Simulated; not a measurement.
# Single-point calculation, with input and output: InGaAs2

InGaAs2 (R3m, 4 atoms in the cell), computed with DFT, HSE06, plane waves, PAW (unnamed code).

The structure was built on a prototype by a generator; it need not be a known phase. The run did not end well. The geometry comes from this level: r2SCAN.

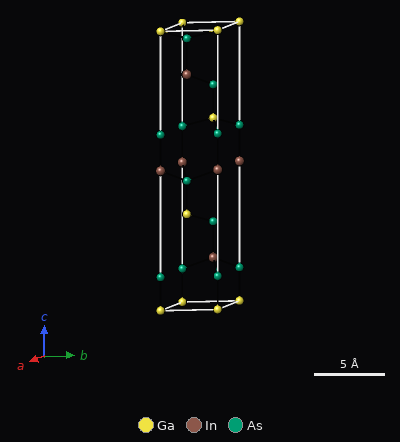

Fig. 1: The structure as given in the input (ball-and-stick view of the cell 3 times as large as that of the calculation, set on its symmetry axes, seen slightly off an axis). An atom can appear more than once, as a periodic image.

## Outcome

```csv
quantity,value
outcome,stopped at the time limit
space group (tolerance 0.01 Å),R3m (160)
hardware,"2 threads of Arm Neoverse V1, 24 GiB of memory available, shared host"
wall time,26 min (CPU time 50 min)
peak memory,1.9 GiB
```

## What went wrong

The run was cut off by its time limit, so the output is incomplete. The program warns: the exchange loop's threshold is looser than advised for the stress; the SCF threshold is looser than advised for the printed stress.

## The input
```yaml
crystal:
  lattice:
    - [2.0828440003, 1.2025305443, 6.8182496306]
    - [-2.0828440003, 1.2025305443, 6.8182496306]
    - [0.0, -2.4050610885, 6.8182496306]
  atoms:
    - { symbol: Ga, position: [0.9998853151, -0.0001146849, -0.0001146849] }
    - { symbol: In, position: [0.4995097794, 0.4995097794, 0.4995097794] }
    - { symbol: As, position: [0.3703333142, 0.3703333142, 0.3703333142] }
    - { symbol: As, position: [0.8802715914, 0.8802715914, 0.8802715914] }
kpoints:
  mp_grid: { grid: [6, 6, 6] }
  band_path:
    path:
      - [0.0, 0.0, 0.0]
      - [-0.5, -0.5, -0.5]
      - [-0.5, -0.1874041084, -0.8125958916]
      - [-0.1874041084, 0.1874041084, -0.5]
      - [0.0, 0.0, -0.5]
      - [0.0, 0.3437020542, -0.3437020542]
      - [-0.3437020542, 0.0, -0.6562979458]
      - [-0.5, 0.0, -0.5]
    npoints: 1
hamiltonian:
  xc: hse06
scf:
  occupations: { method: fermi_dirac, width: 0.02 }
  n_extra_bands: 5
output:
  forces: true
  stress: true
  eigenvalues: true
```

Launch command:
```bash
dft run input.yaml --threads 2 --pin off --max-ram 2211MiB --backend cpu --events-out ev --progress --plain --runs-dir out
```

## What the program printed
```
Warning: output.stress: scf.convergence.dr2_threshold = 1e-7 eV (the SCF's general default) is looser than the 4e-10 eV advised for a printed stress (1e-10 eV for each atom of the cell: 4). What an SCF threshold leaves in a stress goes as its square root, and in the free energy as the threshold itself, and one threshold admits the most on a small cell: of the crystals measured, under no hybrid functional and no lock of the moments, on runs that ended without the residual-converged pass, on stresses that held no estimate of that error, the worst erred by over 100 MPa in a component at 1e-7 eV an atom and by under 5 at 1e-10. Set scf.convergence.dr2_threshold to 4e-10 eV or tighter. The threshold is an SCF's pass mark: one that does not reach it within its budget of iterations ends unconverged, or closes short of it on a stop that the run arms, and scf.convergence.dr2_threshold's page says what that costs each kind of run
Warning: output.stress: scf.exx.energy_threshold = 1e-6 eV is looser than the 4e-8 eV advised for a stress under a hybrid functional (1e-8 eV for each atom of the cell: 4). Every SCF of the exchange loop can meet its threshold on dr2 while the loop round them stops early: no threshold on dr2 bounds what that leaves in the stress. Set scf.exx.energy_threshold to 4e-8 eV or tighter. The threshold is the loop's pass mark: a loop that does not reach it within its budget of cycles ends unconverged, and scf.exx.energy_threshold's page has the law
basis.fft_grid_basis auto: the FFT boxes are laid along the combinations [[1, 0, -1], [0, 1, -1], [0, 0, 1]] of the cell's own vectors, 4.166, 4.166 and 7.230 Å long. The dense box has 30×30×50 points. Along the cell's own vectors, as sized, it would have 50×50×50, 2.78 times as many. Of the 6 symmetry operations that the crystal satisfies within crystal.symmetry.tolerance (time reversal apart; of a slab, those that keep its plane) the dense box along the cell's own vectors carries 6, and the one as laid loses 4 of those. basis.fft_grid_basis: typed keeps the cell's own vectors: state it where this run's energies or levels are differenced outside the engine with another run's, or held beside a run that keeps those vectors.
scf.n_extra_bands = 5 over 28 filled bands (N_el = 56.0): the run solves 33 bands
Engine: dft, aarch64-unknown-linux-gnu
Pseudopotentials: kind: paw
Pseudopotential: Ga, paw, valence charge 13, recommended cutoff 420 eV (normal), Ga.paw
Pseudopotential: In, paw, valence charge 13, recommended cutoff 420 eV (normal), In.paw
Pseudopotential: As, paw, valence charge 15, recommended cutoff 420 eV (normal), As.paw
Functional definition: HSE06
  parameter a = 0.25
  parameter omega = 0.11/bohr
  exchange = pbe_x - a*pbe_x_sr(omega) + a*exact_x_sr(omega)
  correlation = pbe_c
Crystal: 4 atoms, lattice volume = 102.465 Å³
Basis set: ecut = 420 eV, 1973 PW (Γ), FFT grids on a1−a3, a2−a3, a3, exchange–correlation on 60×60×100 points (8 copies of the dense FFT grid, shifted against one another)
Bands: 33, of which v1, the nominal top of the filled ones, is band 28 counted from 1 (27 counted from 0)
Symmetry: 6 space group operations
Space group: R3m (ITA 160), of the structure as read, at distance tolerance 4.7e-5 Å
k-points: 32 of 216 (time reversal used)
Non-local potential: Ga, projectors of the file, l = 0: 2, l = 1: 2, l = 2: 3, l = 3: 1
Non-local potential: In, projectors of the file, l = 0: 2, l = 1: 2, l = 2: 2, l = 3: 2
Non-local potential: As, projectors of the file, l = 0: 2, l = 1: 2, l = 2: 3, l = 3: 1
PAW form: soft (Blöchl's): semilocal exchange-correlation on the pseudo side does not see the compensation charge
PAW frozen core: Ga, regenerated for the run's functional, and the local potential with it (the file was generated under x = pbe(κ = 0.804, μ = 0.2195149727645171), c = pbe(β = 0.06672455060314922))
PAW frozen core: In, regenerated for the run's functional, and the local potential with it (the file was generated under x = pbe(κ = 0.804, μ = 0.2195149727645171), c = pbe(β = 0.06672455060314922))
PAW frozen core: As, regenerated for the run's functional, and the local potential with it (the file was generated under x = pbe(κ = 0.804, μ = 0.2195149727645171), c = pbe(β = 0.06672455060314922))
PAW one-centre angular grid: Ga, 590 points (default); XC on 64 Gauss nodes
PAW one-centre angular grid: In, 590 points (default); XC on 64 Gauss nodes
PAW one-centre angular grid: As, 590 points (default); XC on 64 Gauss nodes
Initial density: superposition of atomic densities (neutral atoms: chi_scale 0, normalization atom), corrected by the library's trained network
Initial wavefunctions: pseudopotential atomic-orbital guess
Functional: x = pbe(κ = 0.804, μ = 0.2195149727645171), c = pbe(β = 0.06672455060314922), warm-up for x = pbe(κ = 0.804, μ = 0.2195149727645171) + 0.25 (exact − pbe) at short range (hse, ω = 0.20786987370883472 Å⁻¹), c = pbe(β = 0.06672455060314922); HSE06 as pw.x's `hse` composes it (authors' and Libxc's form: `xc: wpbeh`)
SCF iter   1: F=—  HF=-19094.169815 eV  |F-HF|=—  |Δ(HF+E_count)|=         —  Δρ=2.11e-3  dr2=1.20e-2  ethr=1.77e-3  ⟨swp⟩=6.8  Hψ=4190  notcnv=0
preconditioner: auto → none  [insulator: Δε(μ)=0.427 eV  Ē_g=13.864 eV  σ=0.020 eV  W_gap=0.52  n_scr=28 (ndim 8)  ℏωp=22.0 eV  f_vac=0.100  D(μ)=0.25/eV (n_scr^D=0)]
SCF iter   2: F=—  HF=-19094.167170 eV  |F-HF|=—  |Δ(HF+E_count)|=   2.65e-3  Δρ=8.11e-4  dr2=1.70e-3  ethr=2.15e-5  ⟨swp⟩=5.6  Hψ=3133  notcnv=0  defer=12
iter 3 solved again at ethr=2.57e-7 eV; its pass at ethr=3.03e-6 eV (dr2=1.44e-4 eV) is discarded
SCF iter   3: F=—  HF=-19094.166832 eV  |F-HF|=—  |Δ(HF+E_count)|=   3.38e-4  Δρ=3.02e-4  dr2=1.44e-4  ethr=2.57e-7  ⟨swp⟩=3.9  Hψ=5241  notcnv=0
SCF iter   4: F=—  HF=-19094.166876 eV  |F-HF|=—  |Δ(HF+E_count)|=   4.34e-5  Δρ=1.26e-4  dr2=2.45e-5  ethr=2.57e-7  ⟨swp⟩=3.2  Hψ=2200  notcnv=0
SCF iter   5: F=—  HF=-19094.166887 eV  |F-HF|=—  |Δ(HF+E_count)|=   1.15e-5  Δρ=4.30e-5  dr2=2.47e-6  ethr=4.38e-8  ⟨swp⟩=3.4  Hψ=2379  notcnv=0
SCF iter   6: F=—  HF=-19094.166889 eV  |F-HF|=—  |Δ(HF+E_count)|=   1.72e-6  Δρ=1.94e-5  dr2=6.13e-7  ethr=4.40e-9  ⟨swp⟩=4.0  Hψ=2688  notcnv=0
SCF iter   7: F=—  HF=-19094.166889 eV  |F-HF|=—  |Δ(HF+E_count)|=   2.95e-7  Δρ=7.86e-6  dr2=4.28e-8  ethr=1.10e-9  ⟨swp⟩=3.3  Hψ=2174  notcnv=0
SCF iter   8: F=—  HF=-19094.166889 eV  |F-HF|=—  |Δ(HF+E_count)|=   9.19e-8  Δρ=2.86e-6  dr2=6.39e-9  ethr=7.64e-11  ⟨swp⟩=4.0  Hψ=2835  notcnv=0
SCF iter   9: F=-19094.166889 eV  HF=-19094.166889 eV  |F-HF|=7.28e-10  |Δ(HF+E_count)|=   7.06e-9  Δρ=6.36e-7  dr2=2.92e-10  ethr=1.14e-11  ⟨swp⟩=4.0  Hψ=2678  notcnv=0
SCF 1 converged in 9 iterations: F = -19094.166889 eV  dr2 = 2.92e-10
  greatest PAW one-centre occupation: 0.999 electrons in one spin orbital (limit 2), on the As atom at site 2 (counted from 0), in its partial waves of l = 2
Initial density: handed on by an earlier stage of this run
Initial wavefunctions: those handed on with the density
Functional: x = pbe(κ = 0.804, μ = 0.2195149727645171) + 0.25 (exact − pbe) at short range (hse, ω = 0.20786987370883472 Å⁻¹), c = pbe(β = 0.06672455060314922); HSE06 as pw.x's `hse` composes it (authors' and Libxc's form: `xc: wpbeh`)
Exchange kernel: α = 0.2500, screened, ω = 0.2079 Å⁻¹, Wigner–Seitz truncation, v(0) = 1046.8501 eV·Å³, q-mesh 6×6×6, nearest image of the exchange supercell L = 24.99 Å, pair-density grid 24×24×48, without the augmentation charges, whose exchange is taken in its separable form (the finest that the files' search goes to), smooth part of the exact exchange by density-matrix convolution
Frozen-core exchange: fock
iter 1 solved again at ethr=4.03e-5 eV; its pass at ethr=1.00e-1 eV (dr2=2.26e-2 eV) is discarded
SCF iter   1: F=—  HF=-19101.138536 eV  |F-HF|=—  |Δ(HF+E_count)|=         —  Δρ=9.85e-3  dr2=4.16e-2  ethr=4.03e-5  ⟨swp⟩=5.0  Hψ=6250  notcnv=0
eigensolver tolerance schedule calibrated: the retry pair's looser diagonalisation under-reported the residual by θ = 0.40 (0.12/decade); ethr = c·dr2/N_el runs at the constant in force after the calibration composes with the one it found (an armed cap, an earlier calibration), c = 7.1e-2
preconditioner: auto → none  [insulator: Δε(μ)=0.344 eV  Ē_g=16.117 eV  σ=0.020 eV  W_gap=1.00  n_scr=28 (ndim 8)  ℏωp=22.0 eV  f_vac=0.093  D(μ)=0.00/eV (n_scr^D=0)]
SCF iter   2: F=—  HF=-19101.110636 eV  |F-HF|=—  |Δ(HF+E_count)|=   2.79e-2  Δρ=2.67e-3  dr2=5.16e-3  ethr=4.03e-5  ⟨swp⟩=4.0  Hψ=3327  notcnv=0
SCF iter   3: F=—  HF=-19101.129057 eV  |F-HF|=—  |Δ(HF+E_count)|=   1.84e-2  Δρ=2.53e-3  dr2=2.62e-3  ethr=4.06e-6  ⟨swp⟩=4.0  Hψ=3618  notcnv=0
SCF iter   4: F=—  HF=-19101.128692 eV  |F-HF|=—  |Δ(HF+E_count)|=   3.65e-4  Δρ=8.58e-4  dr2=4.12e-4  ethr=3.15e-6  ⟨swp⟩=3.0  Hψ=2311  notcnv=0
SCF iter   5: F=—  HF=-19101.128770 eV  |F-HF|=—  |Δ(HF+E_count)|=   7.81e-5  Δρ=2.05e-4  dr2=4.16e-4  ethr=3.62e-7  ⟨swp⟩=4.0  Hψ=2330  notcnv=0
SCF iter   6: F=—  HF=-19101.128691 eV  |F-HF|=—  |Δ(HF+E_count)|=   7.85e-5  Δρ=2.57e-5  dr2=4.42e-5  ethr=3.62e-7  ⟨swp⟩=4.0  Hψ=2215  notcnv=0
SCF iter   7: F=—  HF=-19101.129087 eV  |F-HF|=—  |Δ(HF+E_count)|=   3.96e-4  Δρ=1.73e-4  dr2=2.32e-5  ethr=1.23e-9  ⟨swp⟩=5.4  Hψ=4611  notcnv=0  defer=1
SCF iter   8: F=-19101.129076 eV  HF=-19101.129076 eV  |F-HF|=1.79e-7  |Δ(HF+E_count)|=   1.07e-5  Δρ=1.82e-5  dr2=1.02e-6  ethr=1.23e-9  ⟨swp⟩=5.0  Hψ=3411  notcnv=0
SCF 2 stopped early in 8 iterations: F = -19101.129076 eV  dr2 = 1.02e-6
```

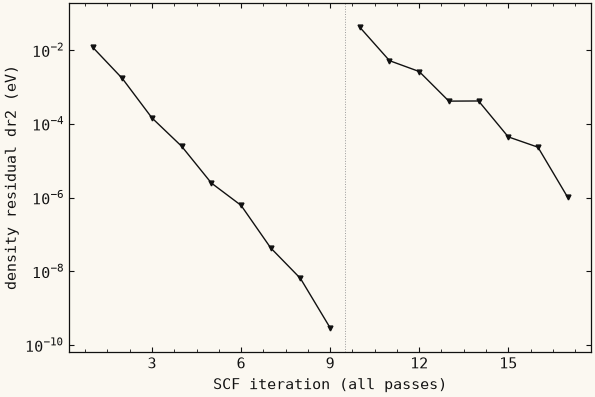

Fig. 2: Convergence of the self-consistent field: density residual dr2 against the SCF iteration. The run starts with a semilocal functional; after that each stretch between dotted lines is one SCF of the hybrid functional between two exact rebuilds of the exchange operator by the outer loop. Early passes are stopped at a loose threshold. The passes take 9 and 8 iterations.

```
  Residual-converged pass: ⟨swp⟩=3.0  Hψ=2271  notcnv=0  max |occ|·‖R‖ = 6.6e-6 eV (tolerance 6.7e-6 eV)  dr2=1.02e-6  dr2_onsite=6.60e-8  max |Δocc| = 2.4e-11
```
